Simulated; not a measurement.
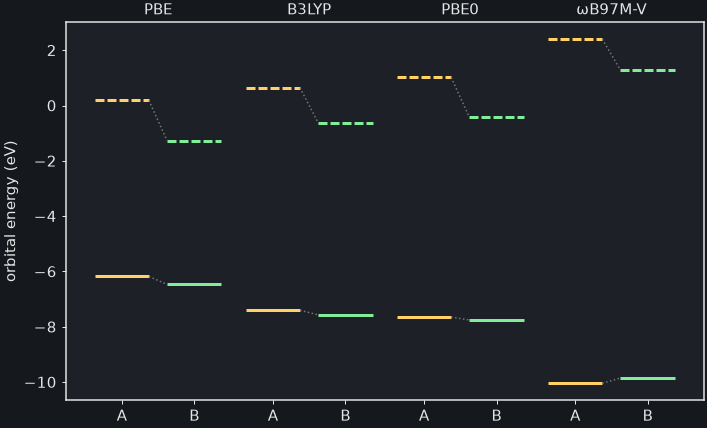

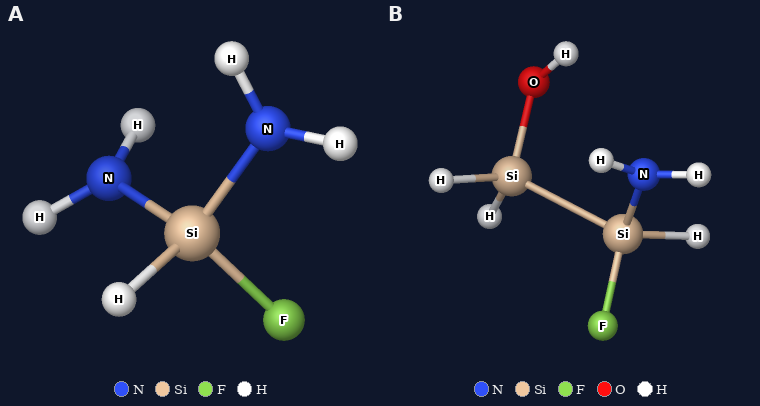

One change: A, SiN₂H₅F (SMILES N[SiH](N)F), becomes B, Si₂NH₆OF (SMILES N[Si@@H](F)[SiH2]O). NH₂ on Si is replaced by SiH₃O (bound through Si). HOMO (solid) and LUMO (dashed) computed in def2-TZVPP at PBE0-D4/def2-TZVP geometries, both minima by their frequencies, gas phase. Empty levels above zero depend strongly on the basis.

> What does the change do to HOMO and LUMO?

PBE: the HOMO falls by 0.29 eV, the LUMO falls by 1.46 eV, and the separation goes from 6.36 to 5.20 eV. B3LYP: the HOMO falls by 0.17 eV, the LUMO falls by 1.27 eV, and the separation goes from 8.05 to 6.94 eV. PBE0: the HOMO falls by 0.10 eV, the LUMO falls by 1.43 eV, and the separation goes from 8.67 to 7.34 eV. ωB97M-V: the HOMO rises by 0.19 eV, the LUMO falls by 1.12 eV, and the separation goes from 12.45 to 11.14 eV.

> Do the functionals agree on the effect?

Not on every direction; the HOMO shift lies between −0.29 and 0.19 eV and the LUMO shift between −1.46 and −1.12 eV, while the separations themselves differ by up to 6.1 eV between functionals.

Caveats: one conformer of each flexible molecule.
